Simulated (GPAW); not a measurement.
**Run report: Si2NH6, calculation of the molecule and its ions**

The run: calculation of the molecule and its ions of Si2NH6, multiplicity 2. Method and program: RPBE/real-space grid, UKS, scalar-relativistic datasets (GPAW 26.7.0).

The geometry comes from this level: GFN2-xTB.

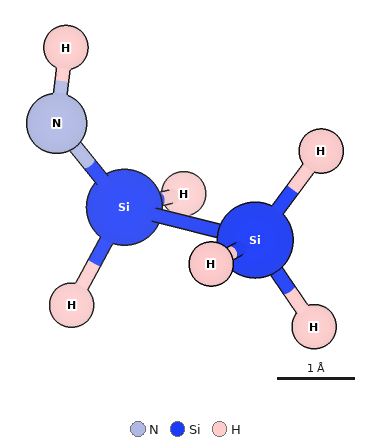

*The input geometry (ball-and-stick view, seen at a tilt).*

### Input file (calc.py)
```python
from ase.io.zmatrix import parse_zmatrix
from gpaw import GPAW

zmat = """
N
Si 1 r2
Si 2 r3 1 a3
H 1 r4 2 a4 3 d4
H 2 r5 1 a5 4 d5
H 2 r6 5 a6 1 d6
H 3 r7 2 a7 5 d7
H 3 r8 7 a8 2 d8
H 3 r9 8 a9 7 d9
"""
values = dict(r2=1.63855, r3=2.411879, a3=99.65391, r4=1.007656, a4=124.09265, d4=93.57403, r5=1.463287, a5=110.86088, d5=-159.36357, r6=1.473646, a6=108.68369, d6=-146.88898, r7=1.460775, a7=106.87383, d7=57.009, r8=1.453689, a8=109.90381, d8=120.64008, r9=1.458987, a9=111.09936, d9=-120.92917)
molecule = parse_zmatrix(zmat, defs=values)
molecule.center(vacuum=4.5)

energies = {}
for name, charge, unpaired in [('neutral', 0, 1), ('oxidised', 1, 0)]:
    molecule.set_initial_magnetic_moments([unpaired / len(molecule)] * len(molecule))
    calc = GPAW(mode='fd',
                h=0.25,
                xc='RPBE',
                charge=charge,
                occupations={'name': 'fermi-dirac', 'width': 0.01, 'fixmagmom': unpaired > 0},
                maxiter=100,
                symmetry='off',
                txt=f'{name}.txt')
    molecule.calc = calc
    energies[name] = molecule.get_potential_energy()
    print(f'{name:10} {energies[name]:12.5f} eV')

ip = energies['oxidised'] - energies['neutral']
print(f'Vertical IP             {ip:.3f} eV')
```

Hardware: 1 thread of AMD EPYC 7571, 12 GiB of memory available, shared host.

Launch command:
```bash
python calc.py > calc.log
```

### The program's output
```
neutral       -36.53365 eV
oxidised      -27.54805 eV
Vertical IP             8.986 eV
```

### Key numbers

| quantity | value |
| --- | --- |
| outcome | converged |
| ionisation energy | 8.99 eV |
| wall time | 2.1 min |
| peak memory | 0.61 GiB |

### Remarks

On so coarse a grid the energy depends on the position of the molecule, which gives spurious forces.
